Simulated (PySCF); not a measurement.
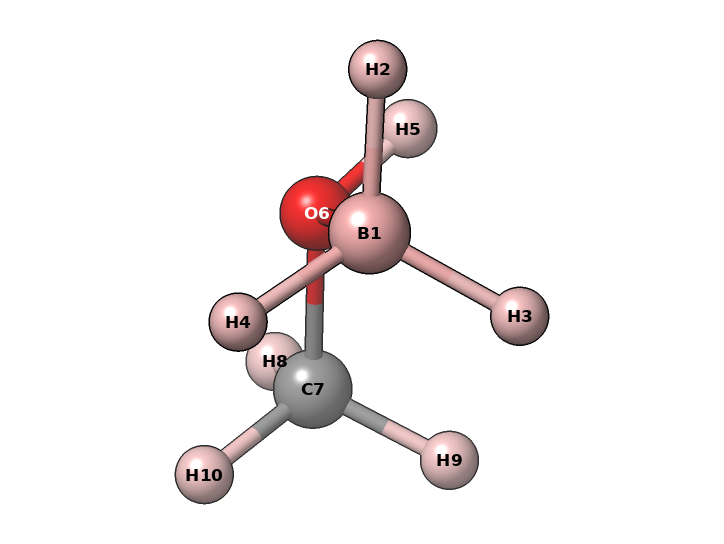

O6 lies behind B1. The molecule seen a little off the B1–O6 bond, B1 in front. Atoms fade into the background with distance from the viewer. The geometry was computed by an optimisation with PBE0-D4/def2-TZVP. No frequency run is at hand to confirm it as a minimum.

### What is the torsion angle H2–B1–O6–C7? The sign is positive where the front bond must turn clockwise to cover the back bond.

175°, antiperiplanar (anti).

The PBE0-D4/def2-TZVP run behind this (10 atoms in its input) took 7.6 min (wall time) on 4 threads of Intel Xeon at 2.5 GHz. The host was shared with other jobs, which can slow a run.
